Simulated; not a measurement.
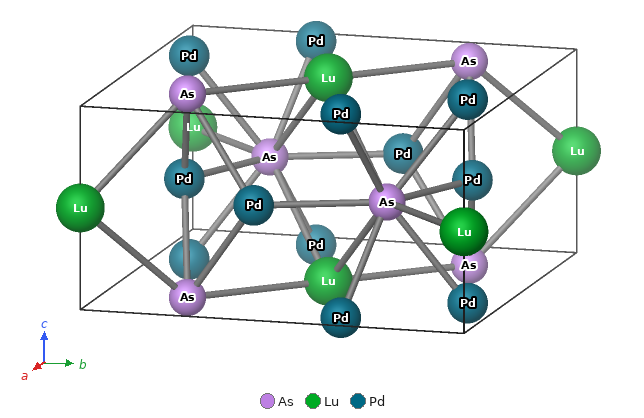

The crystal in a ball-and-stick representation, seen slightly off an axis. One simulation cell is framed, with atoms on its boundary repeated.

```xyz
14
Lattice="7.5297 0.0000 0.0000 0.0000 7.5297 0.0000 0.0000 0.0000 3.9205" Properties=species:S:1:pos:R:3 pbc="T T T"
As    1.6264    5.9032    0.0000
As    5.3912    5.3912    1.9603
As    5.9032    1.6264    0.0000
As    2.1384    2.1384    1.9603
Lu    0.0000    0.0000    1.9603
Lu    3.7648    3.7648    0.0000
Pd    2.6218    0.6972    0.0000
Pd    3.0676    6.3867    1.9603
Pd    4.9078    6.8324    0.0000
Pd    4.4621    1.1430    1.9603
Pd    6.3867    3.0676    1.9603
Pd    6.8324    4.9078    0.0000
Pd    1.1430    4.4621    1.9603
Pd    0.6972    2.6218    0.0000
```

Theory: DFT, PAW plane waves, r2SCAN. Numerical settings: E_cut = 500 eV, a 5×5×9 sampling of the Brillouin zone, Gaussian smearing of 0.05 eV, no spin polarisation. The pressure of the cell is 11 GPa.

> How are the electrons shared out in a Bader analysis?

Lu +1.77 e; As -0.39 e; Pd -0.25 e.

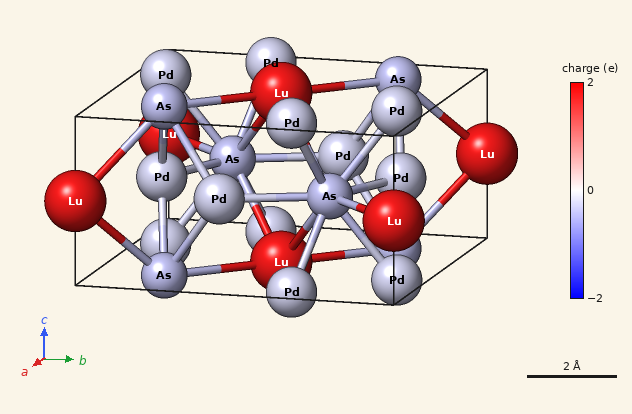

The atoms coloured by those charges.

Origin: a generated cell, made by putting these elements into a known structure type (the compound may or may not exist in this form); unrelaxed. A calculation with the program used it as input.

At this level of theory the cell isn't at rest (compressed, at 11 GPa and force components up to 0.8 eV/Å), so its distances can differ from those at equilibrium, the more so the softer the solid.

Cost: the run behind this (14 atoms in its input) took 5.7 min on one thread (processor not recorded). Command: `dft run input.yaml --threads 1 --pin off --max-ram 2560MiB --backend cpu --events-out ev --progress --plain --runs-dir out`. The program was a development build.
